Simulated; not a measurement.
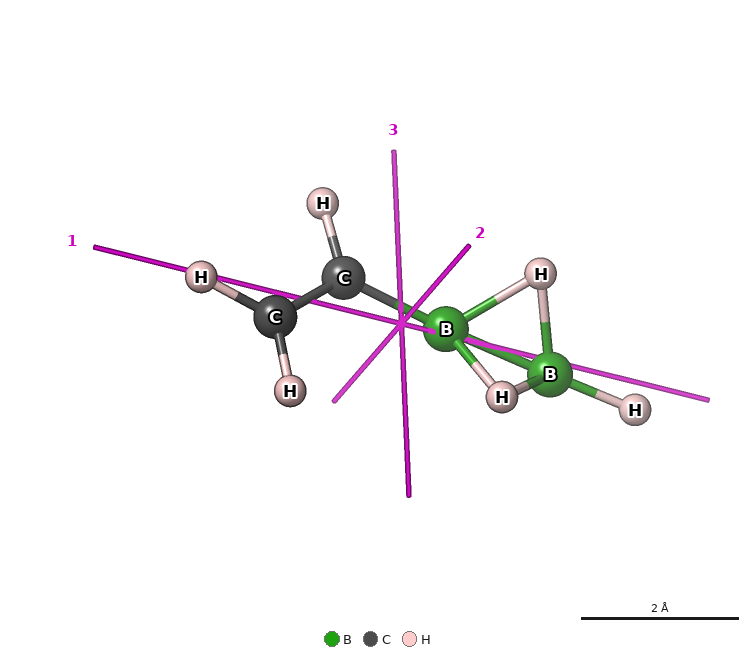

The three principal axes of inertia are drawn and numbered. Depth is shown by fading: the farther an atom, the more it takes the colour of the background. Computed geometry: PBE-D4/def2-SVP optimisation. No frequency run is at hand to confirm it as a minimum. Masses are those of the most abundant isotopes; constants are for the rigid equilibrium geometry.

Question: Which line is the a axis (least moment of inertia), which b and which c?

Answer: a is line 1, b is line 3, c is line 2; the moments are 12.9, 132, 143 u Å².

Question: Classify the rotor and give the rotational constants (MHz).

Answer: An asymmetric top (C1): A = 39153, B = 3838, C = 3542 MHz. Ray's parameter κ is −0.98, close to the prolate limit.

The calculation behind this (10 atoms in its input) needed 33 s of wall time on 2 threads of Intel Xeon 6975P-C. The host was shared, and the program was a development build.
